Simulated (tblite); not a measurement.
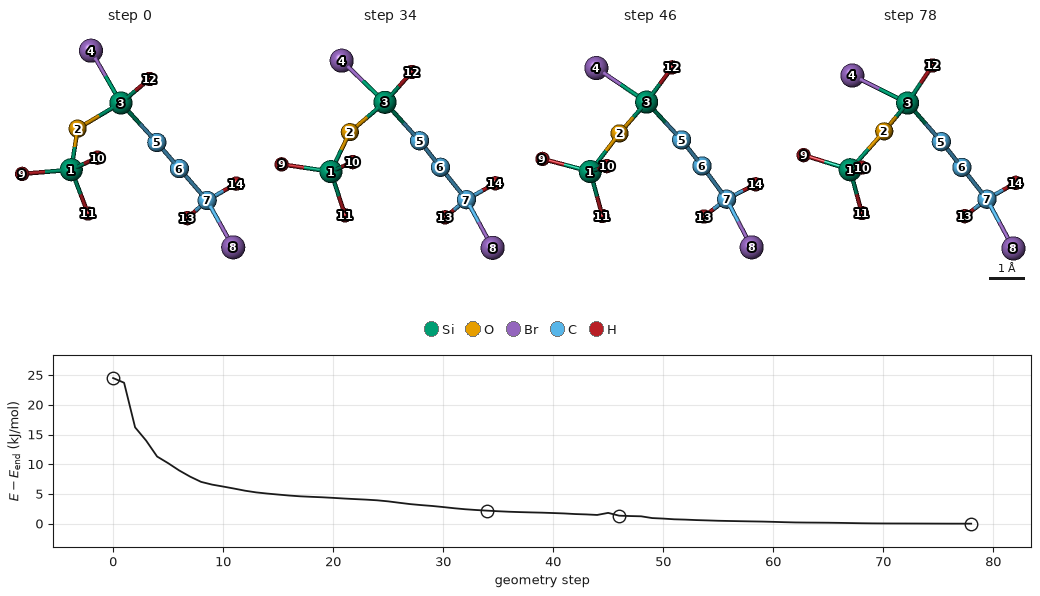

Frames of a relaxation of C₃H₆Br₂OSi₂, marked on the history of the run. The picture is a ball-and-stick view, seen from a free direction.

All numbers below come from tblite, GFN2-xTB geometry optimisation, gas phase. 

### What happens along the run?

The largest move after the best rigid fit is that of O2, 0.94 Å. By element the largest moves are O 0.94 Å, Br 0.93 Å, H 0.81 Å, Si 0.23 Å, C 0.15 Å. Some distances before and after: O2–Si3 1.666 → 1.604 Å, Si3–H12 1.490 → 1.447 Å, Si1–H10 1.494 → 1.457 Å, C7–Br8 1.946 → 1.980 Å. Among the angles between lasting bonds that change: Si1–O2–Si3 136.9° → 155.1°, O2–Si1–H10 109.1° → 102.0°, C5–Si3–H12 110.3° → 115.8°. Among other motions, groups turn about O2–Si3 by about 125°, Si1–O2 by about 120°. After 78 geometry steps the energy has fallen by 24.5 kJ/mol. From step 0 to 34: Br and H atoms move most (0.42 Å), energy −22.3 kJ/mol. From step 34 to 46: O2 moves most (0.35 Å), energy −0.85 kJ/mol. From step 46 to 78: Br4 moves most (0.26 Å), energy −1.35 kJ/mol.

The GFN2-xTB geometry optimisation behind this (14 atoms in its input) took 0.7 s on one thread of Arm Neoverse V2, with a peak memory of 0.18 GiB. The host was shared, so the time is rough.
